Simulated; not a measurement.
# CrTe2 monolayer (2H): phonons and vibrational spectra, part 3 of 3

How does CrTe2 monolayer (2H) vibrate, and is this structure a minimum?

DFT PBE, scalar-relativistic, plane waves, PAW.

So far. Step 4 (Relaxing to small forces for the phonons): The largest force component left is 0.23 meV/Å, within the tolerances set. Step 5 (Linear response at the zone centre): Before it was imposed, the acoustic sum rule was missed by 3.8e-5 eV/Å² and the charge sum rule by 0.0014 e. Small misses are needed for a sound result but don't prove that mesh and cutoff are converged. The lowest optical mode is real, 103 cm⁻¹.

## (6) Response at finite wavevector

Stability and thermal properties need the whole zone. Linear response on a 6×6×1 q mesh gives force constants as far as a supercell of that size would, and the tensors from the zone-centre run are typed in so that the long-range dipole term is interpolated apart.

input.yaml

```yaml
crystal:
  lattice:
    - [3.4816133192, 0.0, 0.0]
    - [-1.7408066596, 3.0151655806, 0.0]
    - [0.0, 0.0, 31.0]
  atoms:
    - { symbol: Cr, position: [0.3333333333, 0.6666666667, 0.3225806452] }
    - { symbol: Te, position: [0.6666666667, 0.3333333333, 0.3776519681] }
    - { symbol: Te, position: [0.6666666667, 0.3333333333, 0.2675093223] }
  periodic: [true, true, false]
kpoints:
  mp_grid: { grid: [12, 12, 1] }
hamiltonian:
  xc: pbe
scf:
  occupations: { method: fixed }
output:
  eigenvalues: true
phonons:
  method: dfpt
  qmesh: [6, 6, 1]
  temperatures: { t_max: 1000, t_step: 50 }
  qpath:
    path:
      - [0.0, 0.0, 0.0]
      - [0.5, 0.0, 0.0]
      - [0.33333333, 0.33333333, 0.0]
      - [0.0, 0.0, 0.0]
    npoints: 10
  isolated: true
  non_analytic_term:
    high_frequency_dielectric_tensor: [[7.0173, 0.0, 0.0], [0.0, 7.0173, 0.0], [0.0, 0.0, 1.1994]]
    born_effective_charges:
      - { species: Cr, tensor: [[-4.0983, 0.0, 0.0], [0.0, -4.0983, 0.0], [0.0, 0.0, -0.1414]] }
      - { species: Te, tensor: [[2.0492, 0.0, 0.0], [0.0, 2.0492, 0.0], [0.0, 0.0, 0.0707]] }
      - { species: Te, tensor: [[2.0492, 0.0, 0.0], [0.0, 2.0492, 0.0], [0.0, 0.0, 0.0707]] }
    source: "zone-centre run at this cell"
```

Run with:

```console
> dft run input.yaml --threads 8 --pin off --max-ram 14336MiB --backend cpu --events-out ev --progress --plain --runs-dir out
```

Numbers of over 12 decimals in the logs are rounded to 6 here.

What it wrote:

```text
Warning: phonons: the dynamical matrix that this run interpolates holds no multipole term above the dipole-dipole one, and a site of this crystal is no centre of inversion, so its interpolated transverse optical and acoustic branches and sound speeds can stay off near Gamma, and the density of states and the thermodynamics with them. What a run solves at a wave vector of phonons.qpoints, Gamma apart, where the deck admits one, is free of this, and under fd what a larger phonons.supercell samples
[...]
Crystal: 3 atoms, lattice volume = 325.427 Å³
Basis set: ecut = 420 eV, 6337 PW (Γ), exchange–correlation on 48×48×432 points (8 copies of the dense FFT grid, shifted against one another)
Bands: 28, of which v1, the nominal top of the filled ones, is band 23 counted from 1 (22 counted from 0)
Symmetry: 12 space group operations
k-points: 19 of 144 (irreducible under 6 space group operations, time reversal used)
[...]
SCF iter   1: F=—  HF=-17337.892313 eV  |F-HF|=—  |Δ(HF+E_count)|=         —  Δρ=1.65e-3  dr2=5.59e-3  ethr=1.77e-3  ⟨swp⟩=7.4  Hψ=2531  notcnv=0  defer=55
[...]
SCF iter  11: F=-17337.893548 eV  HF=-17337.893548 eV  |F-HF|=9.82e-11  |Δ(HF+E_count)|=  3.20e-10  Δρ=3.48e-8  dr2=6.02e-12  ethr=1.00e-12  ⟨swp⟩=26.4  Hψ=4998  notcnv=0
SCF 1 converged in 11 iterations: F = -17337.893548 eV  dr2 = 6.02e-12
[...]
NSCF: frozen V_eff on 19 k-points
[...]
DFPT response loops at q = (0, 0, 0) (fractional): preconditioner auto → none (the input reference at scf.mixing.eps_inf says where Resta's filter doesn't serve); β = 0.50; Broyden in place of MSR1
[...]
SCF converged after 11 iterations
Free energy (F): -17337.893548 eV
[...]
Internal energy: -17337.893548 eV  (E = F + TS)
E sigma→0 (E₀):  -17337.893548 eV
Fermi energy:    -4.818685 eV
[...]
--- Band table (eV; the first three rows and the last of 19) ---
  k-point 0: bands = [... 19 lower, -6.0494, -5.4590, -5.4590, -5.0758, -1.7224 (-1.7224°), -1.7224 (-1.7224°), -1.7175, -1.7175, ... 1 higher]
  k-point 1: bands = [... 19 lower, -6.0071, -5.5494, -5.4780, -5.0846, -2.3068, -2.2448, -1.9534, -1.7394, ... 1 higher]
  k-point 2: bands = [... 19 lower, -5.8875, -5.7846, -5.6639, -5.1471, -3.2212, -3.0296, -2.4948, -1.7833, ... 1 higher]
  k-point 18: bands = [... 19 lower, -8.1115, -7.6829, -6.0843, -4.8187, -4.2897, -3.5472, -3.3720, -1.8169, ... 1 higher]
  ° read free of the cell's end (the report's vacuum.weakly_bound_levels)
--- Phonons (Γ-DFPT): 6 representative perturbations + reference (Σ response iterations 29) ---
  ASR residual: 6.800e-5 → 0.000e0 eV/Å²; symmetrization residual: 5.075e-5 eV/Å²
[...]
ASR residual per site (eV/Å²): 6.80e-5 5.75e-5 5.43e-5
  Γ frequencies (cm⁻¹): 0.00 0.00 0.00 102.94 102.94 161.30 262.82 262.82 330.60
--- Phonons (arbitrary-q DFPT): 7 irreducible q on the 6×6×1 mesh ---
  q = [0.0000, 0.0000, 0.0000] (star 1, of the zone-centre solve; hermiticity 5.85e-6, symmetrization 2.52e-12, taken by the last average 8.65e-8): -0.00 0.00 0.00 102.94 102.94 161.30 262.82 262.82 330.60
  q = [0.0000, 0.1667, 0.0000] (star 6, 9 solved perturbations on 78 of 144 k-point pairs; hermiticity 3.04e-6, symmetrization 1.94e-10, taken by the last average 2.85e-7): 27.57 39.83 67.95 106.90 120.36 154.24 263.81 275.61 319.73
[...]
q = [0.1667, 0.1667, 0.0000] (star 6, 6 solved perturbations in 666 linear systems a pass and spin channel, the states on 144 of 144 k-point pairs; hermiticity 4.99e-6, symmetrization 1.82e-10, taken by the last average 6.87e-7): 60.57 69.63 92.61 115.40 133.45 145.70 255.60 277.96 304.87
[...]
sum rule: each row above includes the acoustic sum rule's correction from the zone centre's row sums; it moved no ω² by more than (0.60 cm⁻¹)²
  mesh force constants: q→R imaginary residual 1.11e-16; ASR residual 6.800e-5 → 0.000e0 eV/Å²; symmetrization residual 1.421e-14 eV/Å²
  interpolated dispersion: 31 rows × 9 modes
  density of states and harmonic sums: on the 24×24×1 q-mesh, interpolated from the force constants of a 6×6×1 supercell (with the dipole–dipole term of supplied tensors)
  largest difference from the sums on the solved wave vectors: F 2.90e-2 eV, S 3.58e-5 and C_V 6.73e-6 eV/K
  zero-point energy: 0.090528 eV/cell   skipped modes (ω ≤ 0): 3   left out of the sums: 5.79e-4 of the cell's modes: C_V's classical limit lies that fraction below 3 k_B per atom; for a crystal, a wire or a layer, F and S can be off by more, and a phonons.interpolated_qmesh denser along its periods is the remedy for the sampling
```

The job ended after 5.7 min (8 threads of Intel Xeon 6975P-C (Granite Rapids), shared host; peak memory 3.4 GiB).

Numbers from this step:

- sum-rule residual before enforcement: 6.80e-5 eV/Å²
- lowest frequency on the path: 0 cm⁻¹
- highest frequency on the path or at a solved wavevector: 330.6 cm⁻¹
- mean frequency: 162.3 cm⁻¹
- lowest mode on the q mesh (acoustic modes at Γ apart): 27.57 cm⁻¹
- zero-point energy per atom: 30.18 meV
- heat capacity at 300 K: 23.42 J/(mol atoms K)
- vibrational entropy at 300 K: 36.09 J/(mol atoms K)
- edges of the widest gap between branches, on path and mesh: 161.3, 241.7 cm⁻¹

Frequencies (cm⁻¹) solved at each irreducible wavevector; negative means imaginary. Frequencies by wavevector, by row:

| q in reciprocal lattice units | star | mode 1 | mode 2 | mode 3 | mode 4 | mode 5 | mode 6 | mode 7 | mode 8 | mode 9 |
| --- | --- | --- | --- | --- | --- | --- | --- | --- | --- | --- |
| 0 0 0 | 1 | 0 | 0 | 0 | 102.9 | 102.9 | 161.3 | 262.8 | 262.8 | 330.6 |
| 0 0.1667 0 | 6 | 27.6 | 39.8 | 68 | 106.9 | 120.4 | 154.2 | 263.8 | 275.6 | 319.7 |
| 0 0.3333 0 | 6 | 68.2 | 74.7 | 105.9 | 114.2 | 137.4 | 146.1 | 260.1 | 270.4 | 299.9 |
| 0 -0.5 0 | 3 | 78.1 | 101.3 | 104.7 | 117.4 | 138.2 | 152 | 256.4 | 268.7 | 289 |
| 0.1667 0.1667 0 | 6 | 60.6 | 69.6 | 92.6 | 115.4 | 133.4 | 145.7 | 255.6 | 278 | 304.9 |
| 0.1667 0.3333 0 | 12 | 79.8 | 93.7 | 99.3 | 125.3 | 136.7 | 146.1 | 247.3 | 279.9 | 287.9 |
| 0.3333 0.3333 0 | 2 | 60.4 | 103.9 | 114.5 | 128.4 | 137.1 | 138.3 | 241.7 | 280.7 | 285.4 |

Interpolated from a 6×6×1 q mesh, with the LO-TO term (at Γ the limit along the path; where Γ stands inside the path, tables give the limit on arrival). The phonon branches at the labelled points (cm⁻¹):

| point | branch 1 | branch 2 | branch 3 | branch 4 | branch 5 | branch 6 | branch 7 | branch 8 | branch 9 |
| --- | --- | --- | --- | --- | --- | --- | --- | --- | --- |
| Γ | 0 | 0 | 0 | 103 | 103 | 161 | 263 | 263 | 331 |
| M | 78 | 101 | 105 | 117 | 138 | 152 | 256 | 269 | 289 |
| K | 60 | 104 | 114 | 128 | 137 | 138 | 242 | 281 | 285 |
| Γ | 0 | 0 | 0 | 103 | 103 | 161 | 263 | 263 | 331 |

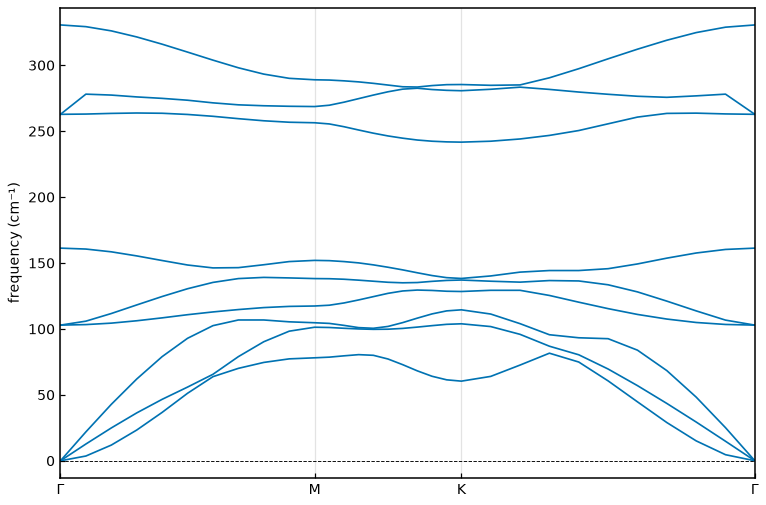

Phonon branches along the path.

The phonon density of states has structure finer than the step of the table below, so its rows give means over 25 cm⁻¹, whole bins alone (the curve runs from 2.5 to 332 cm⁻¹). Peaks (cm⁻¹: height): 77.5: 0.0783, 102.5: 0.0946, 137.5: 0.134, 147.5: 0.105, 262.5: 0.0538, 277.5: 0.0934.

Tetrahedra on a 24×24×1 mesh, mean over bins of 5 cm-1. Interpolated from a 6×6×1 q mesh. Table of phonon density of states by wavenumber; means over each step:

| wavenumber (cm⁻¹) | phonon density of states (1/cm⁻¹/cell) |
| --- | --- |
| 25 | 0.00851 |
| 50 | 0.0168 |
| 75 | 0.0441 |
| 100 | 0.0604 |
| 125 | 0.0556 |
| 150 | 0.0524 |
| 175 | 3.0e-4 |
| 200 | 0 |
| 225 | 0 |
| 250 | 0.0346 |
| 275 | 0.0541 |
| 300 | 0.0236 |

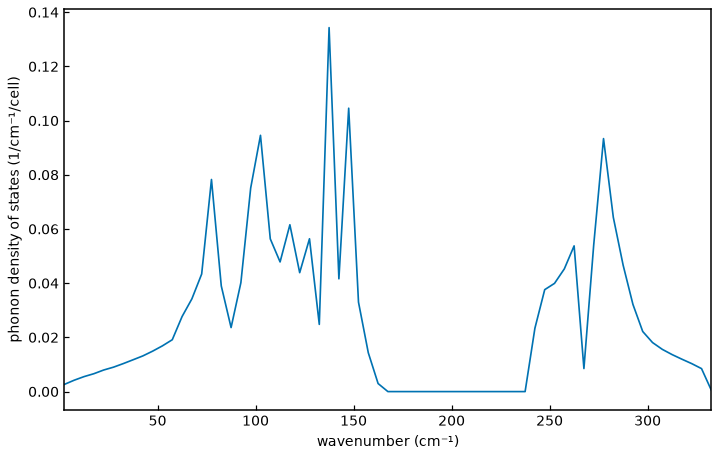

Phonon density of states against wavenumber.

The partial phonon density of states has structure finer than the step of the table below, so its rows give means over 25 cm⁻¹, whole bins alone (the curve runs from -10 to 350 cm⁻¹). Peaks (cm⁻¹: height): Cr 78.4: 0.0114, 262.1: 0.0398, 275.7: 0.0669; Te 78.4: 0.0560, 101.1: 0.0800, 137.4: 0.103, 146.4: 0.0911.

Phonopy on the run's constants, 19x19x1 mesh, Gaussian sigma 2.6 cm-1. Interpolated from a 6×6×1 q mesh. Partial phonon density of states against wavenumber; means over each step; values in 1/cm⁻¹/cell:

| wavenumber (cm⁻¹) | Cr | Te |
| --- | --- | --- |
| 25 | 0.00132 | 0.00707 |
| 50 | 0.00257 | 0.0142 |
| 75 | 0.00746 | 0.0365 |
| 100 | 0.00639 | 0.0543 |
| 125 | 1.9e-4 | 0.0566 |
| 150 | 1.8e-4 | 0.0508 |
| 175 | 4.2e-7 | 3.0e-4 |
| 200 | 0 | 0 |
| 225 | 9.2e-5 | 4.0e-5 |
| 250 | 0.0266 | 0.00715 |
| 275 | 0.0472 | 0.00715 |
| 300 | 0.0212 | 0.00295 |
| 325 | 0.00645 | 0.00119 |

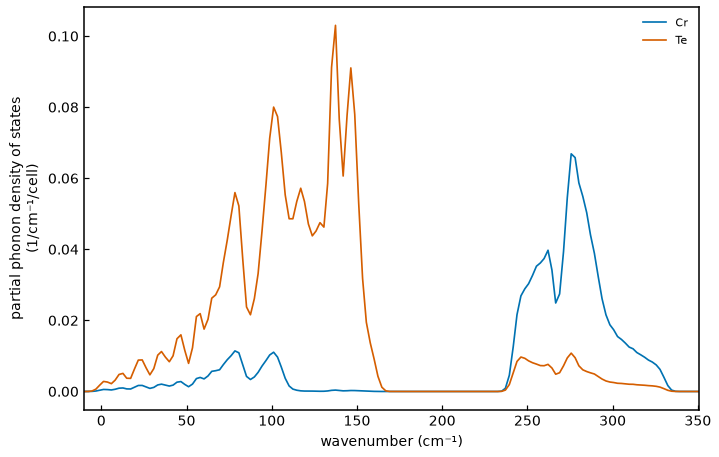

Partial phonon density of states against wavenumber.

Harmonic thermodynamic functions per atom, from the density of states. Interpolated from a 6×6×1 q mesh. Thermodynamic functions, by row:

| T (K) | F_vib (meV/atom) | S (J/mol-atom/K) | C_V (J/mol-atom/K) |
| --- | --- | --- | --- |
| 0 | 30.18 | 0 | 0 |
| 100 | 24.5 | 13.49 | 16.19 |
| 200 | 3.11 | 26.88 | 21.81 |
| 300 | -29.78 | 36.09 | 23.42 |
| 400 | -70.88 | 42.92 | 24.06 |
| 500 | -118.3 | 48.33 | 24.36 |
| 600 | -170.7 | 52.78 | 24.53 |
| 700 | -227.4 | 56.58 | 24.64 |
| 800 | -287.8 | 59.87 | 24.7 |
| 900 | -351.4 | 62.78 | 24.75 |
| 1000 | -417.9 | 65.39 | 24.79 |

Symmetry leaves 7 wavevectors to solve. The lowest mode among them, the acoustic zeros apart, lies at q = (0, 0.167, 0) and is real, 27.6 cm⁻¹.

## (7) Another isotope

An isotope changes the mass and not the force constants, so no new electronic calculation is needed; the shifts show which modes move this element.

The same force constants with the mass of Te changed from 127.600 to 129.906 u (phonopy, no LO-TO term). Both lists are sorted by frequency; levels can cross, so a row need not hold one and the same mode. Modes under 3 cm⁻¹ are left out. Isotope shifts, by row:

| q | rank | natural mass (cm⁻¹) | changed mass (cm⁻¹) |
| --- | --- | --- | --- |
| 0 0 0 | 4 | 102.9 | 102 |
| 0 0 0 | 5 | 102.9 | 102 |
| 0 0 0 | 6 | 161.3 | 159.9 |
| 0 0 0 | 7 | 262.8 | 262.4 |
| 0 0 0 | 8 | 262.8 | 262.4 |
| 0 0 0 | 9 | 330.6 | 330.1 |
| 0 0.1667 0 | 1 | 27.57 | 27.36 |
| 0 0.1667 0 | 2 | 39.83 | 39.53 |
| 0 0.1667 0 | 3 | 67.95 | 67.44 |
| 0 0.1667 0 | 4 | 106.9 | 106 |
| 0 0.1667 0 | 5 | 120.4 | 119.3 |
| 0 0.1667 0 | 6 | 154.2 | 152.9 |
| 0 0.1667 0 | 7 | 263.8 | 263.4 |
| 0 0.1667 0 | 8 | 275.6 | 275.2 |
| 0 0.1667 0 | 9 | 319.7 | 319.3 |
| 0 0.3333 0 | 1 | 68.23 | 67.7 |
| 0 0.3333 0 | 2 | 74.74 | 74.16 |
| 0 0.3333 0 | 3 | 105.9 | 105.1 |
| 0 0.3333 0 | 4 | 114.2 | 113.2 |
| 0 0.3333 0 | 5 | 137.4 | 136.2 |
| 0 0.3333 0 | 6 | 146.1 | 144.8 |
| 0 0.3333 0 | 7 | 260.1 | 259.8 |
| 0 0.3333 0 | 8 | 270.4 | 269.9 |
| 0 0.3333 0 | 9 | 299.9 | 299.6 |
| 0 -0.5 0 | 1 | 78.12 | 77.51 |
| 0 -0.5 0 | 2 | 101.3 | 100.5 |
| 0 -0.5 0 | 3 | 104.7 | 103.9 |
| 0 -0.5 0 | 4 | 117.4 | 116.4 |
| 0 -0.5 0 | 5 | 138.2 | 137 |
| 0 -0.5 0 | 6 | 152 | 150.6 |
| 0 -0.5 0 | 7 | 256.4 | 256.1 |
| 0 -0.5 0 | 8 | 268.7 | 268.3 |
| 0 -0.5 0 | 9 | 289 | 288.7 |

A mode of this element alone would shift by -0.89 %. The highest zone-centre frequency without the field goes from 330.6 to 330.1 cm⁻¹ (-0.2 %). The product of the frequency ratios over all optical modes at Γ is 0.969; the product rule, (m/m′)^(3k/2) (M′/M)^(3/2) with k = 2 such atoms and M the mass of the cell, gives 0.969.

## (8) What came out

```json
{"space group after relaxation (within 0.01 Å)": "P-6m2", "area per atom": "3.50 Å²", "gap on the k-mesh": "0.529 eV", "highest optical mode at the zone centre (no LO-TO term)": "331 cm⁻¹", "lowest optical zone-centre mode": "103 cm⁻¹", "largest Born charge (third of the trace)": "-2.78 e", "lowest mode on the q mesh (acoustic modes at Γ apart)": "27.6 cm⁻¹", "highest frequency on the path or at a solved wavevector": "331 cm⁻¹", "zero-point energy per atom": "30.2 meV", "heat capacity at 300 K": "23.4 J/(mol atoms K)", "vibrational entropy at 300 K": "36.1 J/(mol atoms K)", "imaginary modes on the 6×6×1 q mesh": "none"}
```

The structure is a minimum as far as tested: no mode is imaginary at the 7 irreducible wavevectors of the 6×6×1 mesh, and the softest away from the acoustic zeros lies at 28 cm⁻¹. Without the field, the optical modes at Γ span 103 to 331 cm⁻¹. The highest mode in this list at Γ, 330.6 cm⁻¹, is mostly motion of Cr (83 % of the kinetic energy). The strongest infrared line is at 263 cm⁻¹. Averaged over orientations, the strongest Raman line at 532 nm and 300 K is at 161 cm⁻¹. The tensors are the static, non-resonant ones, while 532 nm light (2.33 eV) lies above the computed gap. On the path and the mesh, the widest gap between branches runs from 161 to 242 cm⁻¹. The phonon runs are without spin polarisation, although Cr often carries a moment. In a sheet or slab the interpolated bending branch near Γ is rough, since the rotational sum rule isn't imposed. Dielectric tensors refer to the cell with its vacuum. Spin-orbit coupling is left out, which can matter for the heavy elements here. The starting cell was built on a prototype and not taken from a measurement. These are harmonic frequencies at zero temperature: anharmonic shifts, linewidths and thermal expansion are left out.

[Logs are printed without paths, hosts, clocks, repeated set-up lines and the standing remarks that a program may print on its own settings, such as how far it seeks lower states.]

[Hosts, paths, dates, database ids (printed as entryN), source tags and the programs' standing remarks are cut or masked in the printed files.]
